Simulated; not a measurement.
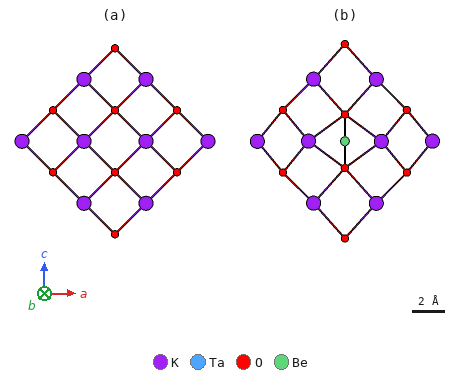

Left: perfect KTaO$_{3}$. Right: the same region with one point defect, after relaxing the atoms in a supercell of 40 sites. A ball-and-stick model of the atoms within 6.0 Å of one point, in a slice 3.4 Å thick across the line of sight, seen along the b axis.

The calculation used DFT, PBEsol, PAW, plane waves. (plane-wave cutoff 420 eV; k-point mesh 1 × 1 × 1; mesh shifted by (0.25, 0.25, 0.25); collinear spin) Fermi-Dirac smearing of 0.01 eV. A uniform background neutralises the charged cell. The axes drawn are those of the host's conventional cell.

### Which defect is it?

An extra beryllium atom is put between the host's atoms (an interstitial).

The charge state of the cell is +1.

### How does the lattice respond?

The Be atom starts with 4 O at 1.99 to 2.00 Å, 2 K at 1.99 Å around its place and ends with 4 O at 1.72 to 1.73 Å. Of the host's atoms, a potassium atom moves furthest from its site, by 0.35 Å. The cell's net moment is 1.00 μB.

Limits of the set-up: the periodic images lie only 8.0 Å apart, so the values are limited by the cell's size; the cell is charged, on a uniform background, and energies carry no finite-size correction.

Timing: the PBEsol relaxation behind this (41 atoms in its input) took 6.7 s of wall time on one NVIDIA GB200 GPU, with 8 threads of Arm Neoverse V2. The command was `dft run in.yaml --threads 8 --pin off --max-ram 118750MiB --runs-dir r --events-out ev --progress --plain --backend cuda --devices 0, --max-vram 170GiB`. The machine was shared, so the time is rough. The program was a development build.
